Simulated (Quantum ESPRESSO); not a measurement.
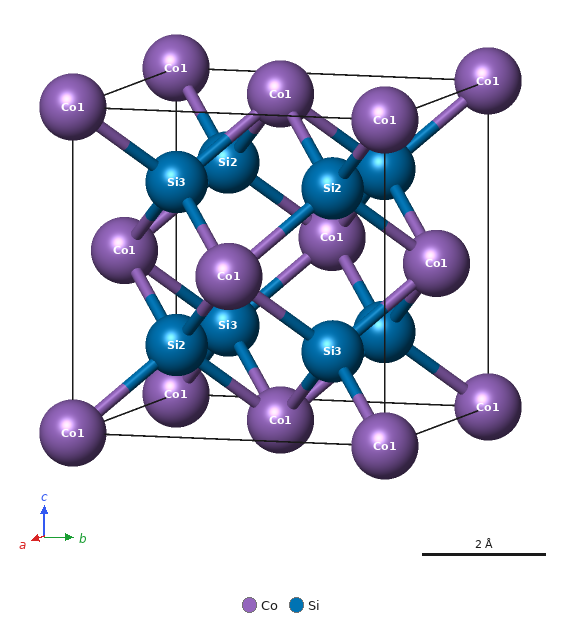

Fig. 1: The structure as given in the input (ball-and-stick view of the cell 4 times as large as that of the calculation, set on its symmetry axes, seen slightly off an axis; atoms are numbered from 1 in the order of the input). Near neighbours in the crystal (not all of them lie inside the picture): Co has 8 Si at 2.32 Å; Si has 4 Co at 2.32 Å.

**Geometry relaxation of CoSi₂**

System: CoSi₂ (Fm-3m, 3 atoms in the cell).
Method: Kohn-Sham DFT of a periodic cell, PBEsol, GBRV 1.5 PBEsol, no spin polarisation (Quantum ESPRESSO 7.5).

The structure was built on a prototype by a generator; it need not be a known phase.

Input
```
&CONTROL
  calculation = 'relax'
  prefix = 'pwscf'
  outdir = './tmp'
  pseudo_dir = './pseudo'
  tprnfor = .true.
  disk_io = 'low'
  nstep = 40
  forc_conv_thr = 0.0004
  etot_conv_thr = 1d-05
/
&SYSTEM
  ibrav = 0
  nat = 3
  ntyp = 2
  ecutwfc = 56
  ecutrho = 448
  nbnd = 19
  occupations = 'smearing'
  smearing = 'mp'
  degauss = 0.00734986
/
&ELECTRONS
  conv_thr = 6d-10
  electron_maxstep = 120
  mixing_beta = 0.5
/
&IONS
  ion_dynamics = 'bfgs'
/
ATOMIC_SPECIES
Co    58.9332 co_pbesol_v1.2.uspp.F.UPF
Si    28.0850 si_pbesol_v1.uspp.F.UPF
CELL_PARAMETERS angstrom
   2.1856963540    0.0000000000    3.0910414271
  -1.0928481770    1.8928685675    3.0910414271
  -1.0928481770   -1.8928685675    3.0910414271
ATOMIC_POSITIONS crystal
Co     0.0000000000    0.0000000000    0.0000000000
Si     0.2500000000    0.2500000000    0.2500000000
Si     0.7500000000    0.7500000000    0.7500000000
K_POINTS automatic
16 16 16 0 0 0
```

Hardware: 1 thread of Intel Xeon @ 2.50GHz (Skylake/Cascade Lake), 96 GiB of memory available, shared host.

Launch command:
```bash
OMP_NUM_THREADS=1 pw.x -in pw.in > pw.out
```

Log
```
This program is part of the open-source Quantum ESPRESSO suite
     for quantum simulation of materials; please cite
         "P. Giannozzi et al., J. Phys.:Condens. Matter 21 395502 (2009);
         "P. Giannozzi et al., J. Phys.:Condens. Matter 29 465901 (2017);
         "P. Giannozzi et al., J. Chem. Phys. 152 154105 (2020);
          URL
     in publications or presentations arising from this work. More details at

     Message from routine setup:
     using ibrav=0 with symmetry is DISCOURAGED, use correct ibrav instead

     G-vector sticks info
     --------------------
     sticks:   dense  smooth     PW     G-vecs:    dense   smooth      PW
     Sum        1573     793    253                41391    14649    2685

     Using Slab Decomposition

     bravais-lattice index     =            0
     lattice parameter (alat)  =       7.1540  a.u.
     unit-cell volume          =     258.9005 (a.u.)^3
     number of atoms/cell      =            3
     number of atomic types    =            2
     number of electrons       =        25.00
     number of Kohn-Sham states=           19
     kinetic-energy cutoff     =      56.0000  Ry
     charge density cutoff     =     448.0000  Ry
     scf convergence threshold =      6.0E-10
     mixing beta               =       0.5000
     number of iterations used =            8  plain     mixing
     energy convergence thresh.=      1.0E-05
     force convergence thresh. =      4.0E-04
     Exchange-correlation= SLA  PW   PSX  PSC
                           (   1   4  10   8   0   0   0)
     nstep                     =           40

     celldm(1)=   7.154006  celldm(2)=   0.000000  celldm(3)=   0.000000
     celldm(4)=   0.000000  celldm(5)=   0.000000  celldm(6)=   0.000000

     crystal axes: (cart. coord. in units of alat)
               a(1) = (   0.577350   0.000000   0.816497 )
               a(2) = (  -0.288675   0.500000   0.816497 )
               a(3) = (  -0.288675  -0.500000   0.816497 )

     reciprocal axes: (cart. coord. in units 2 pi/alat)
               b(1) = (  1.154701 -0.000000  0.408248 )
               b(2) = ( -0.577350  1.000000  0.408248 )
               b(3) = ( -0.577350 -1.000000  0.408248 )

     PseudoPot. # 1 for Co read from file:
     co_pbesol_v1.2.uspp.F.UPF
     Pseudo is Ultrasoft + core correction, Zval = 17.0
     Generated by new atomic code, or converted to UPF format
     Using radial grid of  863 points,  6 beta functions with:
                l(1) =   0
                l(2) =   0
                l(3) =   1
                l(4) =   1
                l(5) =   2
                l(6) =   2
     Q(r) pseudized with  8 coefficients,  rinner =    1.200   1.200   1.200
                                                       1.200   1.200

     PseudoPot. # 2 for Si read from file:
     si_pbesol_v1.uspp.F.UPF
     Pseudo is Ultrasoft + core correction, Zval =  4.0
     Generated by new atomic code, or converted to UPF format
     Using radial grid of  899 points,  6 beta functions with:
                l(1) =   0
                l(2) =   0
                l(3) =   1
                l(4) =   1
                l(5) =   2
                l(6) =   2
     Q(r) pseudized with  8 coefficients,  rinner =    0.900   0.900   0.900
                                                       0.900   0.900

     atomic species   valence    mass     pseudopotential
     Co               17.00    58.93320     Co( 1.00)
     Si                4.00    28.08500     Si( 1.00)

     12 Sym. Ops., with inversion, found

   Cartesian axes

     site n.     atom                  positions (alat units)
         1        Co     tau(   1) = (   0.0000000   0.0000000   0.0000000  )
         2        Si     tau(   2) = (   0.0000000   0.0000000   0.6123724  )
         3        Si     tau(   3) = (   0.0000000   0.0000000   1.8371173  )

     number of k points=   417  Methfessel-Paxton smearing, width (Ry)=  0.0073

     Number of k-points >= 100: set verbosity='high' to print them.

     Dense  grid:    41391 G-vectors     FFT dimensions: (  50,  50,  50)

     Smooth grid:    14649 G-vectors     FFT dimensions: (  36,  36,  36)

     Check: negative core charge=   -0.000010

     Initial potential from superposition of free atoms

     starting charge      23.9987, renormalised to      25.0000
     Starting wfcs are   21 randomized atomic wfcs

     Self-consistent Calculation

     iteration #  1     ecut=    56.00 Ry     beta= 0.50
     Davidson diagonalization with overlap
     ethr =  1.00E-02,  avg # of iterations =  4.1

     total energy              =    -307.67720222 Ry
     estimated scf accuracy    <      16.27098964 Ry

     iteration #  2     ecut=    56.00 Ry     beta= 0.50
     Davidson diagonalization with overlap
     ethr =  1.00E-02,  avg # of iterations =  3.0

     total energy              =    -316.80221475 Ry
     estimated scf accuracy    <      33.75191906 Ry

     iteration #  3     ecut=    56.00 Ry     beta= 0.50
     Davidson diagonalization with overlap
     ethr =  1.00E-02,  avg # of iterations =  2.0

     total energy              =    -317.46240728 Ry
     estimated scf accuracy    <       6.99555476 Ry

     iteration #  4     ecut=    56.00 Ry     beta= 0.50
     Davidson diagonalization with overlap
     ethr =  1.00E-02,  avg # of iterations =  1.5

     total energy              =    -317.69991065 Ry
     estimated scf accuracy    <       1.57684600 Ry

     iteration #  5     ecut=    56.00 Ry     beta= 0.50
     Davidson diagonalization with overlap
     ethr =  6.31E-03,  avg # of iterations =  1.0

     total energy              =    -317.28203100 Ry
     estimated scf accuracy    <       1.02519766 Ry

     iteration #  6     ecut=    56.00 Ry     beta= 0.50
     Davidson diagonalization with overlap
     ethr =  4.10E-03,  avg # of iterations =  1.8

     total energy              =    -317.57305493 Ry
     estimated scf accuracy    <       0.69119726 Ry

     iteration #  7     ecut=    56.00 Ry     beta= 0.50
     Davidson diagonalization with overlap
     ethr =  2.76E-03,  avg # of iterations =  1.0

     total energy              =    -317.54779288 Ry
     estimated scf accuracy    <       0.58163397 Ry

     iteration #  8     ecut=    56.00 Ry     beta= 0.50
     Davidson diagonalization with overlap
     ethr =  2.33E-03,  avg # of iterations =  1.0

     total energy              =    -317.51253657 Ry
     estimated scf accuracy    <       0.34058251 Ry

     iteration #  9     ecut=    56.00 Ry     beta= 0.50
     Davidson diagonalization with overlap
     ethr =  1.36E-03,  avg # of iterations =  1.1

     total energy              =    -317.51142747 Ry
     estimated scf accuracy    <       0.05552001 Ry

     iteration # 10     ecut=    56.00 Ry     beta= 0.50
     Davidson diagonalization with overlap
     ethr =  2.22E-04,  avg # of iterations =  1.6

     total energy              =    -317.51790417 Ry
     estimated scf accuracy    <       0.00128208 Ry

     iteration # 11     ecut=    56.00 Ry     beta= 0.50
     Davidson diagonalization with overlap
     ethr =  5.13E-06,  avg # of iterations =  3.4

     total energy              =    -317.51800287 Ry
     estimated scf accuracy    <       0.00135661 Ry

     iteration # 12     ecut=    56.00 Ry     beta= 0.50
     Davidson diagonalization with overlap
     ethr =  5.13E-06,  avg # of iterations =  1.0

     total energy              =    -317.51773098 Ry
     estimated scf accuracy    <       0.00157603 Ry

     iteration # 13     ecut=    56.00 Ry     beta= 0.50
     Davidson diagonalization with overlap
     ethr =  5.13E-06,  avg # of iterations =  1.0

     total energy              =    -317.51783439 Ry
     estimated scf accuracy    <       0.00002656 Ry

     iteration # 14     ecut=    56.00 Ry     beta= 0.50
     Davidson diagonalization with overlap
     ethr =  1.06E-07,  avg # of iterations =  2.2

     total energy              =    -317.51783839 Ry
     estimated scf accuracy    <       0.00000118 Ry

     iteration # 15     ecut=    56.00 Ry     beta= 0.50
     Davidson diagonalization with overlap
     ethr =  4.74E-09,  avg # of iterations =  3.9

     total energy              =    -317.51783837 Ry
     estimated scf accuracy    <       0.00000091 Ry

     iteration # 16     ecut=    56.00 Ry     beta= 0.50
     Davidson diagonalization with overlap
     ethr =  3.64E-09,  avg # of iterations =  2.0

     total energy              =    -317.51783849 Ry
     estimated scf accuracy    <       0.00000005 Ry

     iteration # 17     ecut=    56.00 Ry     beta= 0.50
     Davidson diagonalization with overlap
     ethr =  2.06E-10,  avg # of iterations =  2.3

     total energy              =    -317.51783850 Ry
     estimated scf accuracy    <       0.00000001 Ry

     iteration # 18     ecut=    56.00 Ry     beta= 0.50
     Davidson diagonalization with overlap
     ethr =  4.83E-11,  avg # of iterations =  1.4

     total energy              =    -317.51783850 Ry
     estimated scf accuracy    <       0.00000001 Ry

     iteration # 19     ecut=    56.00 Ry     beta= 0.50
     Davidson diagonalization with overlap
     ethr =  4.02E-11,  avg # of iterations =  1.0

     total energy              =    -317.51783850 Ry
     estimated scf accuracy    <          9.6E-10 Ry

     iteration # 20     ecut=    56.00 Ry     beta= 0.50
     Davidson diagonalization with overlap
     ethr =  3.86E-12,  avg # of iterations =  2.5

     End of self-consistent calculation

     Number of k-points >= 100: set verbosity='high' to print the bands.

     the Fermi energy is    12.6846 ev

!    total energy              =    -317.51783850 Ry
     estimated scf accuracy    <          5.5E-10 Ry
     smearing contrib. (-TS)   =      -0.00002580 Ry
     internal energy E=F+TS    =    -317.51781270 Ry

     The total energy is F=E-TS. E is the sum of the following terms:
     one-electron contribution =    -237.70269062 Ry
     hartree contribution      =     131.84030309 Ry
     xc contribution           =     -41.18109063 Ry
     ewald contribution        =    -170.47433454 Ry

     convergence has been achieved in  20 iterations

     Forces acting on atoms (cartesian axes, Ry/au):

     atom    1 type  1   force =    -0.00000000    0.00000000    0.00000000
     atom    2 type  2   force =    -0.00000000   -0.00000000   -0.00000001
     atom    3 type  2   force =     0.00000000   -0.00000000    0.00000001

     Total force =     0.000000     Total SCF correction =     0.000000
     SCF correction compared to forces is large: reduce conv_thr to get better values

     BFGS Geometry Optimization
     Energy error            =      1.4E-16 Ry
     Gradient error          =      8.4E-09 Ry/Bohr

     bfgs converged in   1 scf cycles and   0 bfgs steps
     (criteria: energy <  1.0E-05 Ry, force <  4.0E-04 Ry/Bohr)

     End of BFGS Geometry Optimization

     Final energy             =    -317.5178384978 Ry
Begin final coordinates

ATOMIC_POSITIONS (crystal)
Co               0.0000000000        0.0000000000        0.0000000000
Si               0.2500000000        0.2500000000        0.2500000000
Si               0.7500000000        0.7500000000        0.7500000000
End final coordinates

=------------------------------------------------------------------------------=
   JOB DONE.
=------------------------------------------------------------------------------=
```

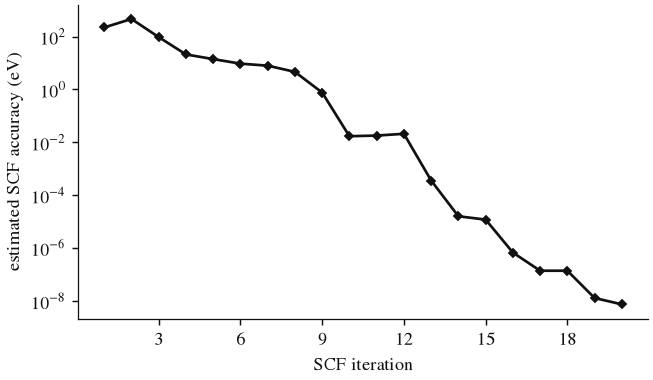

Fig. 2: Convergence of the self-consistent field: estimated SCF accuracy against the iteration. The field takes 20 iterations in all.

Results in brief

| quantity | value |
| --- | --- |
| outcome | converged |
| space group (tolerance 0.01 Å) | Fm-3m (225) |
| electrons treated | 25 |
| free energy | −4320.0503 eV |
| Fermi energy | 12.685 eV |
| gap on the k-point mesh | none (metallic) |
| final volume | 38.37 Å³ |
| largest force (length of the vector) | under 0.001 eV/Å |
| wall time | 8.3 min |
| peak memory | 0.39 GiB |

Remarks

Notes on the run: SCF correction compared to forces is large. The run has no spin polarisation, so a magnetic state may lie lower.
